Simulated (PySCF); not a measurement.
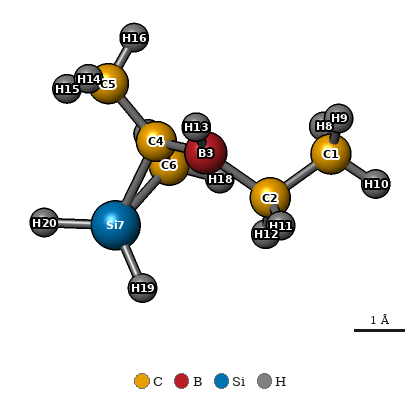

Fig. 1: The structure (ball-and-stick view, seen at a tilt; atoms are numbered from 1 in the order of the input).

## NMR shielding calculation, with input and output: C₅H₁₃BSi

The run: NMR shielding calculation of C₅H₁₃BSi, SMILES CCB[C@@]1(C)C[SiH2]1. Method and program: GIAO KT3/pcSseg-1 NMR shielding, non-relativistic, IEF-PCM cyclohexane (PySCF 2.14.0).

The geometry comes from this level: GFN2-xTB. Figures and captions count atoms from 1; the log counts them from 0 in places.

## The input
```
{"job": {"xc": "KT3", "basis": "pcSseg-1", "solvent": "cyclohexane", "kind": "nmr", "pop": false}, "charge": 0, "multiplicity": 1}
C      2.691680    -0.334563    -0.034365
C      1.410947    -1.181921    -0.014152
B      0.289627    -0.462148     0.856357
C     -0.813872     0.388629     0.242764
C     -1.582746     1.356180     1.122551
C     -0.833583     0.763234    -1.248823
Si    -1.931054    -0.710253    -0.912647
H      2.496392     0.641799    -0.473816
H      3.060010    -0.180321     0.977525
H      3.474624    -0.821423    -0.614457
H      1.666265    -2.160058     0.402043
H      1.103085    -1.354480    -1.048730
H      0.324217    -0.588415     2.025724
H     -1.816257     0.904824     2.084507
H     -2.514354     1.681625     0.659106
H     -0.976902     2.244105     1.309315
H     -1.270658     1.729495    -1.466151
H      0.094422     0.622961    -1.785039
H     -1.514821    -2.042620    -1.308143
H     -3.362169    -0.485970    -0.776606
```

The first line tells a small driver script what to run in PySCF; the rest is the geometry in Å.

Launch command:
```bash
OMP_NUM_THREADS=1 python <driver script> task.json out
```

## Output
```
coarse grid: 16200 points
cycle   1  E = -518.4964860510  dE =  3.672e-01  |g| = 6.759e-01  |ddm| = 3.931e+00
cycle   2  E = -518.1481025865  dE =  3.484e-01  |g| = 1.244e+00  |ddm| = 2.454e+00
cycle   3  E = -518.6320428629  dE = -4.839e-01  |g| = 1.746e-01  |ddm| = 1.908e+00
cycle   4  E = -518.6400304916  dE = -7.988e-03  |g| = 6.522e-02  |ddm| = 2.614e-01
cycle   5  E = -518.6410720193  dE = -1.042e-03  |g| = 1.591e-02  |ddm| = 7.050e-02
cycle   6  E = -518.6411379168  dE = -6.590e-05  |g| = 5.501e-03  |ddm| = 2.600e-02
cycle   7  E = -518.6411466273  dE = -8.710e-06  |g| = 9.705e-04  |ddm| = 7.807e-03
final grid: 149016 points
cycle   8  E = -518.6540289239  dE = -2.182e-04  |g| = 1.170e-02  |ddm| = 5.933e-02
cycle   9  E = -518.6540004580  dE =  2.847e-05  |g| = 1.294e-02  |ddm| = 2.246e-02
cycle  10  E = -518.6540371554  dE = -3.670e-05  |g| = 5.205e-03  |ddm| = 2.072e-02
cycle  11  E = -518.6540454415  dE = -8.286e-06  |g| = 7.523e-04  |ddm| = 6.668e-03
cycle  12  E = -518.6540456134  dE = -1.718e-07  |g| = 1.512e-04  |ddm| = 1.183e-03
cycle  13  E = -518.6540456190  dE = -5.636e-09  |g| = 5.111e-05  |ddm| = 2.098e-04
cycle  14  E = -518.6540456198  dE = -7.703e-10  |g| = 1.121e-05  |ddm| = 7.208e-05
```

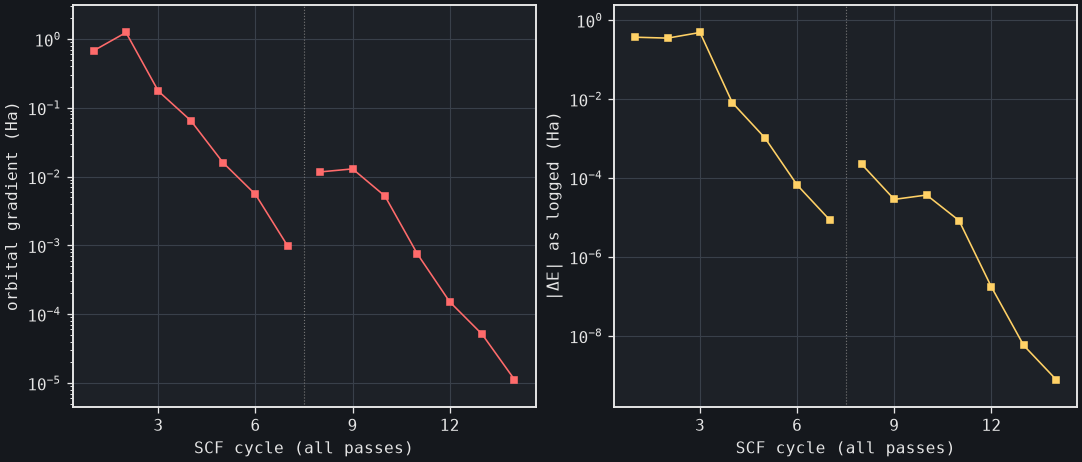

Fig. 2: Convergence of the self-consistent field: orbital gradient and size of the energy change against the SCF cycle. The dotted line marks the change from a coarse to the final integration grid. The first 7 cycles use a coarse grid, the final grid takes over at cycle 8, and the field converges after 14 cycles in all.

```
converged SCF energy = -518.6540456198

GIAO shielding tensors (ppm)
atom      isotropic    diamagn.    paramagn.     s11        s22        s33       span
  0 C      176.196     246.791     -70.595    169.054    173.779    185.755     16.701
  1 C      166.350     252.394     -86.045    153.141    166.767    179.141     26.000
  2 B       39.452     193.728    -154.276    -18.273     22.028    114.601    132.874
  3 C      147.009     259.622    -112.613     91.478    169.838    179.712     88.234
  4 C      157.980     243.927     -85.947    134.684    153.712    185.544     50.860
  5 C      170.691     254.892     -84.201    149.503    175.671    186.898     37.395
  6 Si     482.708     884.682    -401.974    371.066    417.244    659.813    288.747
  7 H       31.129      32.315      -1.186     25.828     31.565     35.994     10.166
  8 H       30.890      29.697       1.193     26.624     28.684     37.363     10.740
  9 H       30.471      28.008       2.463     26.175     27.650     37.587     11.412
 10 H       30.532      31.490      -0.959     26.138     29.137     36.320     10.181
 11 H       31.183      35.107      -3.924     26.866     31.813     34.872      8.006
 12 H       25.042      32.801      -7.759     21.346     26.423     27.358      6.013
 13 H       29.616      29.768      -0.152     25.507     27.136     36.204     10.697
 14 H       31.055      30.352       0.703     26.136     29.595     37.434     11.298
 15 H       29.740      30.404      -0.664     25.301     27.208     36.710     11.409
 16 H       30.551      32.549      -1.998     25.893     27.651     38.109     12.216
 17 H       29.910      34.312      -4.402     23.943     28.050     37.736     13.792
 18 H       29.137      31.658      -2.522     23.298     27.925     36.187     12.890
 19 H       29.398      31.212      -1.813     23.874     27.392     36.930     13.056
```

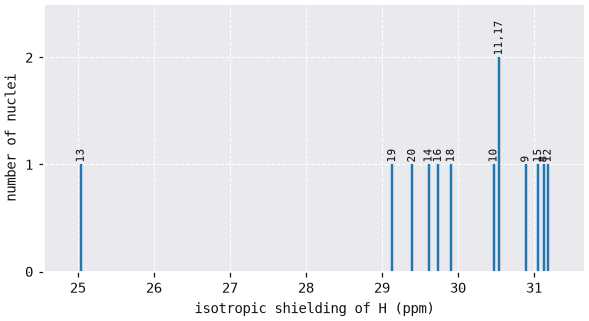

Fig. 3: Isotropic shieldings of the hydrogen nuclei in this fixed geometry, labelled by atom number; shielding grows to the right, so chemical shift grows to the left. The least shielded is H13 (25.0 ppm), the most shielded H12 (31.2 ppm).

## Results in brief

```csv
quantity,value
outcome,converged
total energy,−518.654046 hartree
HOMO,−5.73 eV
LUMO,−1.45 eV
dipole moment,1.38 D
"isotropic shielding, C",147.0 to 176.2 ppm
"isotropic shielding, B",39.5 ppm
"isotropic shielding, Si",482.7 ppm
"isotropic shielding, H",25.0 to 31.2 ppm
hardware,"1 CPU thread, shared host"
wall time,23 s
peak memory,0.78 GiB
```

Hardware: one thread of Arm Neoverse V1. The machine was shared with other jobs.
